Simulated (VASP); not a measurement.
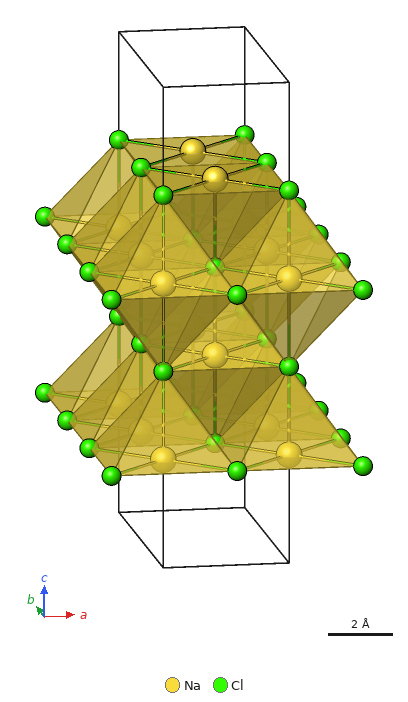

**Figure 1.** The structure as given in the input (polyhedral view of the 1 × 2 repeat of the cell, with the vacuum cut short, seen slightly off an axis; polyhedra are completed across the faces of the cell). An atom can appear more than once, as a periodic image.

**NaCl: geometry relaxation (part 1 of 3)**

The run: geometry relaxation of NaCl (slab, 8 atoms in the cell). Method and program: Kohn-Sham DFT of a periodic cell, PBE, VASP PAW PBE potentials, recommended, no spin polarisation (VASP 6.6.1).

## INCAR
```
SYSTEM = NaCl
  PREC = Accurate
  ENCUT = 700
  EDIFF = 1E-6
  ISMEAR = 0
  SIGMA = 0.03
  LREAL = .False.
  LASPH = .True.
  NELM = 120
  ALGO = Normal
  ISIF = 2
  LWAVE = .False.
  LCHARG = .False.
  LDIPOL = .True.
  IDIPOL = 3
  DIPOL = 0.5 0.5 0.500
  GGA = PE
  IBRION = 2
  NSW = 90
  EDIFFG = -0.01
  KPAR = 2
```

## KPOINTS
```
Automatic mesh
0
Gamma
  7 7 1
  0 0 0
```

## POSCAR
```
NaCl
1.0
    4.0276519700      0.0000000000      0.0000000000
    0.0000000000      4.0276519700      0.0000000000
    0.0000000000      0.0000000000     22.5439400000
Na Cl
4 4
Direct
    0.0000000000      0.0000000000      0.3105047300
    0.5000000000      0.5000000000      0.4368349100
    1.0000000000      1.0000000000      0.5631650900
    0.5000000000      0.5000000000      0.6894952700
    0.5000000000      0.5000000000      0.3105047300
    0.0000000000      0.0000000000      0.4368349100
    0.5000000000      0.5000000000      0.5631650900
    0.0000000000      1.0000000000      0.6894952700
```

Launch command:
```bash
cat potpaw_PBE.64/Na_pv/POTCAR potpaw_PBE.64/Cl/POTCAR > POTCAR
mpirun -np 2 vasp_std > vasp.out
```

## OSZICAR
```
N       E                     dE             d eps       ncg     rms          rms(c)
DAV:   1     0.603492684891E+03    0.60349E+03   -0.29333E+04   716   0.183E+03
DAV:   2     0.536469584179E+02   -0.54985E+03   -0.53458E+03   868   0.397E+02
DAV:   3    -0.245750272055E+02   -0.78222E+02   -0.78030E+02   699   0.149E+02
DAV:   4    -0.279005074578E+02   -0.33255E+01   -0.33162E+01   823   0.370E+01
DAV:   5    -0.280014847117E+02   -0.10098E+00   -0.10092E+00   880   0.628E+00    0.449E+00
DAV:   6    -0.269640864600E+02    0.10374E+01   -0.21121E+00   840   0.589E+00    0.332E+00
DAV:   7    -0.268284280125E+02    0.13566E+00   -0.42368E-01   984   0.373E+00    0.245E+00
DAV:   8    -0.268007934462E+02    0.27635E-01   -0.12097E-01   815   0.220E+00    0.675E-01
DAV:   9    -0.267998016287E+02    0.99182E-03   -0.13084E-02   792   0.558E-01    0.285E-01
DAV:  10    -0.267986558895E+02    0.11457E-02   -0.13304E-03   836   0.178E-01    0.178E-01
DAV:  11    -0.267943780777E+02    0.42778E-02   -0.12528E-02   794   0.552E-01    0.195E-01
DAV:  12    -0.267947727635E+02   -0.39469E-03   -0.35897E-03   894   0.280E-01    0.706E-02
DAV:  13    -0.267948551944E+02   -0.82431E-04   -0.35610E-04   750   0.954E-02    0.648E-02
DAV:  14    -0.267952882804E+02   -0.43309E-03   -0.60350E-04   690   0.165E-01    0.318E-02
DAV:  15    -0.267953059159E+02   -0.17636E-04   -0.29184E-04   727   0.735E-02    0.503E-02
DAV:  16    -0.267955050512E+02   -0.19914E-03   -0.44173E-05   718   0.362E-02    0.482E-02
DAV:  17    -0.267959049474E+02   -0.39990E-03   -0.73401E-05   717   0.478E-02    0.442E-02
DAV:  18    -0.267959984533E+02   -0.93506E-04   -0.30330E-05   656   0.286E-02    0.299E-02
DAV:  19    -0.267962422539E+02   -0.24380E-03   -0.26607E-05   623   0.271E-02    0.210E-02
DAV:  20    -0.267964287913E+02   -0.18654E-03   -0.60971E-05   804   0.439E-02    0.109E-02
DAV:  21    -0.267964358691E+02   -0.70777E-05   -0.16118E-05   676   0.177E-02    0.178E-02
DAV:  22    -0.267964513829E+02   -0.15514E-04   -0.11104E-06   538   0.454E-03    0.138E-02
DAV:  23    -0.267964641193E+02   -0.12736E-04   -0.31268E-06   581   0.878E-03    0.651E-03
DAV:  24    -0.267964641674E+02   -0.48087E-07   -0.60322E-07   526   0.388E-03
   1 F= -.26796464E+02 E0= -.26796464E+02  d E =-.267965E+02
       N       E                     dE             d eps       ncg     rms          rms(c)
DAV:   1    -0.267995778323E+02   -0.31137E-02   -0.72090E-01   676   0.371E+00    0.174E-01
DAV:   2    -0.268011761307E+02   -0.15983E-02   -0.17389E-02   829   0.732E-01    0.800E-02
DAV:   3    -0.268011196974E+02    0.56433E-04   -0.40067E-04   804   0.121E-01    0.645E-02
DAV:   4    -0.268010482890E+02    0.71408E-04   -0.13941E-04   800   0.649E-02    0.368E-02
DAV:   5    -0.268010372481E+02    0.11041E-04   -0.48437E-05   839   0.348E-02    0.123E-02
DAV:   6    -0.268010318428E+02    0.54052E-05   -0.46628E-06   680   0.169E-02    0.703E-03
DAV:   7    -0.268010373971E+02   -0.55543E-05   -0.26597E-05   677   0.339E-02    0.672E-03
DAV:   8    -0.268010436043E+02   -0.62072E-05   -0.97600E-06   648   0.131E-02    0.584E-03
DAV:   9    -0.268010571177E+02   -0.13513E-04   -0.19985E-06   539   0.671E-03    0.112E-03
DAV:  10    -0.268010654862E+02   -0.83685E-05   -0.13625E-06   553   0.577E-03    0.215E-03
DAV:  11    -0.268010686986E+02   -0.32125E-05   -0.47147E-07   504   0.306E-03    0.136E-03
DAV:  12    -0.268010697911E+02   -0.10925E-05   -0.13648E-07   523   0.186E-03    0.634E-04
DAV:  13    -0.268010717728E+02   -0.19816E-05   -0.39025E-07   482   0.208E-03    0.105E-03
DAV:  14    -0.268010719356E+02   -0.16289E-06   -0.64912E-08   502   0.157E-03
   2 F= -.26801072E+02 E0= -.26801072E+02  d E =-.460777E-02
       N       E                     dE             d eps       ncg     rms          rms(c)
DAV:   1    -0.267959507423E+02    0.51210E-02   -0.64945E+00   676   0.112E+01    0.524E-01
DAV:   2    -0.268113614187E+02   -0.15411E-01   -0.16680E-01   852   0.222E+00    0.239E-01
DAV:   3    -0.268108707481E+02    0.49067E-03   -0.39384E-03   832   0.366E-01    0.195E-01
DAV:   4    -0.268103611735E+02    0.50957E-03   -0.10122E-03   783   0.181E-01    0.117E-01
DAV:   5    -0.268101900040E+02    0.17117E-03   -0.39921E-04   840   0.118E-01    0.359E-02
DAV:   6    -0.268101375786E+02    0.52425E-04   -0.17654E-04   943   0.917E-02    0.109E-02
DAV:   7    -0.268102086771E+02   -0.71099E-04   -0.11124E-04   795   0.595E-02    0.174E-02
DAV:   8    -0.268102937524E+02   -0.85075E-04   -0.36601E-05   730   0.304E-02    0.873E-03
DAV:   9    -0.268103192377E+02   -0.25485E-04   -0.21645E-05   751   0.294E-02    0.341E-03
DAV:  10    -0.268103402416E+02   -0.21004E-04   -0.45822E-06   569   0.946E-03    0.218E-03
DAV:  11    -0.268103502592E+02   -0.10018E-04   -0.92169E-07   524   0.408E-03    0.292E-03
DAV:  12    -0.268103589932E+02   -0.87340E-05   -0.10745E-06   565   0.306E-03    0.113E-03
DAV:  13    -0.268103630337E+02   -0.40405E-05   -0.82717E-07   551   0.297E-03    0.809E-04
DAV:  14    -0.268103639562E+02   -0.92250E-06   -0.17486E-07   529   0.187E-03
   3 F= -.26810364E+02 E0= -.26810364E+02  d E =-.138998E-01
       N       E                     dE             d eps       ncg     rms          rms(c)
DAV:   1    -0.267427823376E+02    0.67581E-01   -0.26176E+01   674   0.228E+01    0.105E+00
DAV:   2    -0.268120351928E+02   -0.69253E-01   -0.74325E-01   852   0.456E+00    0.473E-01
DAV:   3    -0.268104576328E+02    0.15776E-02   -0.19092E-02   862   0.793E-01    0.389E-01
DAV:   4    -0.268087828735E+02    0.16748E-02   -0.36075E-03   803   0.347E-01    0.246E-01
DAV:   5    -0.268079860957E+02    0.79678E-03   -0.15072E-03   876   0.249E-01    0.932E-02
DAV:   6    -0.268076733348E+02    0.31276E-03   -0.17703E-03  1094   0.289E-01    0.400E-02
DAV:   7    -0.268078820563E+02   -0.20872E-03   -0.67254E-04   745   0.128E-01    0.649E-02
DAV:   8    -0.268079402367E+02   -0.58180E-04   -0.33127E-05   814   0.494E-02    0.499E-02
DAV:   9    -0.268081604138E+02   -0.22018E-03   -0.15208E-04   715   0.130E-01    0.224E-02
DAV:  10    -0.268082076994E+02   -0.47286E-04   -0.15403E-05   782   0.276E-02    0.104E-02
DAV:  11    -0.268082488649E+02   -0.41166E-04   -0.39588E-06   551   0.104E-02    0.766E-03
DAV:  12    -0.268082782148E+02   -0.29350E-04   -0.59363E-06   598   0.131E-02    0.434E-03
DAV:  13    -0.268082967765E+02   -0.18562E-04   -0.36275E-06   618   0.222E-02    0.183E-03
DAV:  14    -0.268083025846E+02   -0.58081E-05   -0.13028E-06   570   0.688E-03    0.236E-03
DAV:  15    -0.268083037750E+02   -0.11904E-05   -0.47430E-07   581   0.634E-03    0.242E-03
DAV:  16    -0.268083038901E+02   -0.11514E-06   -0.16570E-07   558   0.223E-03
   4 F= -.26808304E+02 E0= -.26808304E+02  d E =-.118397E-01
       N       E                     dE             d eps       ncg     rms          rms(c)
DAV:   1    -0.267949209965E+02    0.13383E-01   -0.86719E+00   670   0.141E+01    0.629E-01
DAV:   2    -0.268144913109E+02   -0.19570E-01   -0.21235E-01   849   0.270E+00    0.280E-01
DAV:   3    -0.268139215794E+02    0.56973E-03   -0.52100E-03   851   0.460E-01    0.229E-01
DAV:   4    -0.268132935652E+02    0.62801E-03   -0.11833E-03   835   0.187E-01    0.138E-01
DAV:   5    -0.268129574956E+02    0.33607E-03   -0.59257E-04   915   0.142E-01    0.400E-02
DAV:   6    -0.268128120563E+02    0.14544E-03   -0.39458E-04  1003   0.119E-01    0.238E-02
DAV:   7    -0.268128310473E+02   -0.18991E-04   -0.13897E-04   769   0.577E-02    0.284E-02
DAV:   8    -0.268128319886E+02   -0.94130E-06   -0.50120E-06   733   0.124E-02
   5 F= -.26812832E+02 E0= -.26812832E+02  d E =-.163678E-01
       N       E                     dE             d eps       ncg     rms          rms(c)
DAV:   1    -0.268130254346E+02   -0.19439E-03   -0.49121E-01   678   0.347E+00    0.122E-01
DAV:   2    -0.268140472194E+02   -0.10218E-02   -0.10890E-02   830   0.651E-01    0.648E-02
DAV:   3    -0.268140458595E+02    0.13599E-05   -0.24270E-04   809   0.108E-01    0.518E-02
DAV:   4    -0.268140362138E+02    0.96457E-05   -0.80678E-05   733   0.454E-02    0.271E-02
DAV:   5    -0.268140417835E+02   -0.55697E-05   -0.22545E-05   729   0.230E-02    0.823E-03
DAV:   6    -0.268140485040E+02   -0.67205E-05   -0.57448E-06   567   0.180E-02    0.465E-03
DAV:   7    -0.268140507025E+02   -0.21986E-05   -0.31185E-06   619   0.926E-03    0.350E-03
DAV:   8    -0.268140534944E+02   -0.27919E-05   -0.11012E-06   494   0.682E-03    0.115E-03
DAV:   9    -0.268140552226E+02   -0.17283E-05   -0.84510E-07   509   0.546E-03    0.249E-03
DAV:  10    -0.268140556422E+02   -0.41956E-06   -0.34507E-07   468   0.355E-03
   6 F= -.26814056E+02 E0= -.26814056E+02  d E =-.122365E-02
       N       E                     dE             d eps       ncg     rms          rms(c)
DAV:   1    -0.268139285178E+02    0.12670E-03   -0.44356E-01   676   0.330E+00    0.116E-01
DAV:   2    -0.268148469686E+02   -0.91845E-03   -0.98462E-03   833   0.620E-01    0.585E-02
DAV:   3    -0.268148402787E+02    0.66899E-05   -0.22097E-04   855   0.102E-01    0.471E-02
DAV:   4    -0.268148254226E+02    0.14856E-04   -0.39001E-05   751   0.311E-02    0.295E-02
DAV:   5    -0.268148224497E+02    0.29729E-05   -0.11519E-05   764   0.167E-02    0.120E-02
DAV:   6    -0.268148202533E+02    0.21964E-05   -0.44224E-06   620   0.134E-02    0.266E-03
DAV:   7    -0.268148203319E+02   -0.78572E-07   -0.25480E-06   686   0.850E-03
   7 F= -.26814820E+02 E0= -.26814820E+02  d E =-.198834E-02
       N       E                     dE             d eps       ncg     rms          rms(c)
DAV:   1    -0.268117524457E+02    0.30678E-02   -0.17762E+00   676   0.662E+00    0.235E-01
DAV:   2    -0.268154562536E+02   -0.37038E-02   -0.39756E-02   854   0.124E+00    0.116E-01
DAV:   3    -0.268154267024E+02    0.29551E-04   -0.88699E-04   808   0.205E-01    0.939E-02
DAV:   4    -0.268153699291E+02    0.56773E-04   -0.16280E-04   797   0.686E-02    0.585E-02
DAV:   5    -0.268153587457E+02    0.11183E-04   -0.46796E-05   858   0.353E-02    0.222E-02
DAV:   6    -0.268153524127E+02    0.63330E-05   -0.20926E-05   789   0.288E-02    0.413E-03
DAV:   7    -0.268153538559E+02   -0.14432E-05   -0.11156E-05   756   0.162E-02    0.694E-03
DAV:   8    -0.268153546119E+02   -0.75600E-06   -0.17532E-06   589   0.597E-03
   8 F= -.26815355E+02 E0= -.26815355E+02  d E =-.252262E-02
       N       E                     dE             d eps       ncg     rms          rms(c)
DAV:   1    -0.268153353279E+02    0.18528E-04   -0.13454E-02   723   0.575E-01    0.177E-02
DAV:   2    -0.268153630079E+02   -0.27680E-04   -0.28307E-04   845   0.105E-01    0.111E-02
DAV:   3    -0.268153632322E+02   -0.22432E-06   -0.64228E-06   806   0.172E-02
   9 F= -.26815363E+02 E0= -.26815363E+02  d E =-.253124E-02
       N       E                     dE             d eps       ncg     rms          rms(c)
DAV:   1    -0.268152846496E+02    0.78358E-04   -0.90579E-02   668   0.157E+00    0.701E-02
DAV:   2    -0.268154891577E+02   -0.20451E-03   -0.21567E-03   820   0.314E-01    0.277E-02
DAV:   3    -0.268154848398E+02    0.43179E-05   -0.49087E-05   915   0.471E-02    0.211E-02
DAV:   4    -0.268154821050E+02    0.27347E-05   -0.11665E-05   683   0.140E-02    0.114E-02
DAV:   5    -0.268154823979E+02   -0.29287E-06   -0.14214E-06   652   0.625E-03
  10 F= -.26815482E+02 E0= -.26815482E+02  d E =-.119166E-03
```

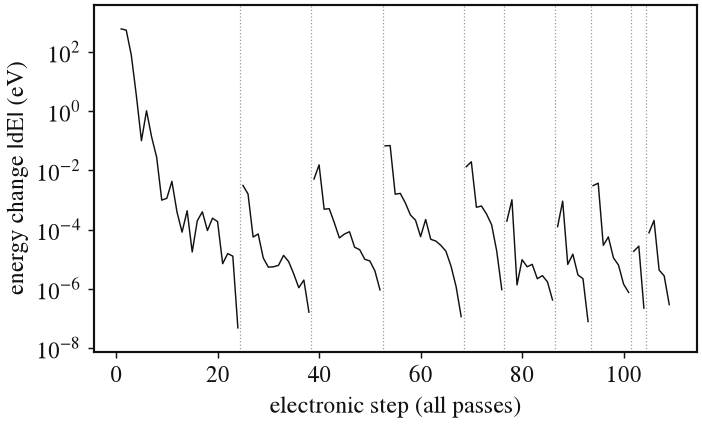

**Figure 2.** Convergence of the self-consistent field: energy change |dE| against the electronic step. Each stretch between dotted lines is the SCF of one geometry step of a relaxation. The 10 ionic steps take 3 to 24 electronic steps each. The density is held fixed in the first few steps, and dE rises again when its update begins.

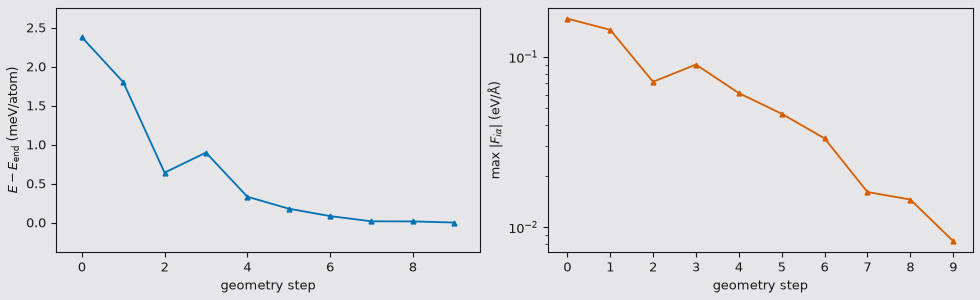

**Figure 3.** Progress of the relaxation, step by step (steps are counted from 0).

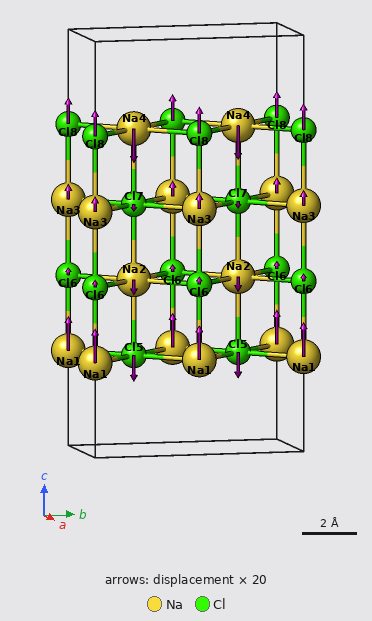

**Figure 4.** The starting structure with the displacements as pink arrows, magnified 20 times (ball-and-stick view of the 1 × 2 repeat of the cell, with the vacuum cut short, seen slightly off an axis). After 9 geometry steps the energy has fallen by 2.4 meV per atom. The largest force component goes from 0.17 to 0.0083 eV/Å. The largest moves, 0.066 Å, are those of Na1 and Na4. By element the largest moves are Na 0.066 Å, Cl 0.050 Å. The lattice vectors keep their values. Among the contacts that change: Na1–Cl6 2.848 → 2.798 Å, Na2–Cl5 2.848 → 2.868 Å, Na2–Cl7 2.848 → 2.863 Å. Among the angles that change: Na1–Cl5–Na1 180.0° → 175.3°, Cl8–Na4–Cl8 180.0° → 175.3°, Na1–Cl5–Na2 90.0° → 87.7°. (Atoms are counted from 1 in the order of the input.)

## Parts of OUTCAR
```
SYSTEM = NaCl
   PREC = Accurate
   ENCUT = 700
   EDIFF = 1E-6
   ISMEAR = 0
   LREAL = .False.
   LASPH = .True.
   NELM = 120
   ISIF = 2
   GGA = PE
   IBRION = 2
   NSW = 90
   EDIFFG = -0.01

 ion  position               nearest neighbor table
   1  0.000  0.000  0.311-
   2  0.500  0.500  0.437-
   3  0.000  0.000  0.563-
   4  0.500  0.500  0.689-
   5  0.500  0.500  0.311-
   6  0.000  0.000  0.437-
   7  0.500  0.500  0.563-
   8  0.000  0.000  0.689-

  LATTYP: Found a simple tetragonal cell.
 ALAT       =     4.0276519700
 C/A-ratio  =     5.5972909695

  Lattice vectors:

 A1 = (   4.0276519700,   0.0000000000,   0.0000000000)
 A2 = (   0.0000000000,   4.0276519700,   0.0000000000)
 A3 = (   0.0000000000,   0.0000000000,  22.5439400000)

Analysis of symmetry for initial positions (statically):
=====================================================================
 Subroutine PRICEL returns:
 Original cell was already a primitive cell.

 Routine SETGRP: Setting up the symmetry group for a
 simple tetragonal supercell.

 Subroutine GETGRP returns: Found 16 space group operations
 (whereof  8 operations were pure point group operations)
 out of a pool of 16 trial point group operations.

The static configuration has the point symmetry C_4v.
 The point group associated with its full space group is D_4h.

Analysis of symmetry for dynamics (positions and initial velocities):
=====================================================================
 Subroutine PRICEL returns:
 Original cell was already a primitive cell.

 Routine SETGRP: Setting up the symmetry group for a
 simple tetragonal supercell.

 Subroutine GETGRP returns: Found 16 space group operations
 (whereof  8 operations were pure point group operations)
 out of a pool of 16 trial point group operations.

The dynamic configuration has the point symmetry C_4v.
 The point group associated with its full space group is D_4h.

 Subroutine INISYM returns: Found 16 space group operations
 (whereof  8 operations are pure point group operations),
 and found     1 'primitive' translations

----------------------------------------------------------------------------------------

                                     Primitive cell

  volume of cell :     365.7074

  direct lattice vectors                    reciprocal lattice vectors
     4.027651970  0.000000000  0.000000000     0.248283617  0.000000000  0.000000000
     0.000000000  4.027651970  0.000000000     0.000000000  0.248283617  0.000000000
     0.000000000  0.000000000 22.543940000     0.000000000  0.000000000  0.044357819

  length of vectors
     4.027651970  4.027651970 22.543940000     0.248283617  0.248283617  0.044357819

  position of ions in fractional coordinates (direct lattice)
     0.000000000  0.000000000  0.310504730
     0.500000000  0.500000000  0.436834910
     0.000000000  0.000000000  0.563165090
     0.500000000  0.500000000  0.689495270
     0.500000000  0.500000000  0.310504730
     0.000000000  0.000000000  0.436834910
     0.500000000  0.500000000  0.563165090
     0.000000000  0.000000000  0.689495270

  ion indices of the primitive-cell ions
   primitive index   ion index
                 1           1
                 2           2
                 3           3
                 4           4
                 5           5
                 6           6
                 7           7
                 8           8

----------------------------------------------------------------------------------------

 KPOINTS: Automatic mesh

Automatic generation of k-mesh.
 Grid dimensions read from file:
 generate k-points for:    7    7    1

 Generating k-lattice:
```

The PBE relaxation behind this (8 atoms in its input) took 9.9 min of wall time on 2 MPI ranks of Intel Xeon 6975P-C (Granite Rapids). The host was shared with other jobs.
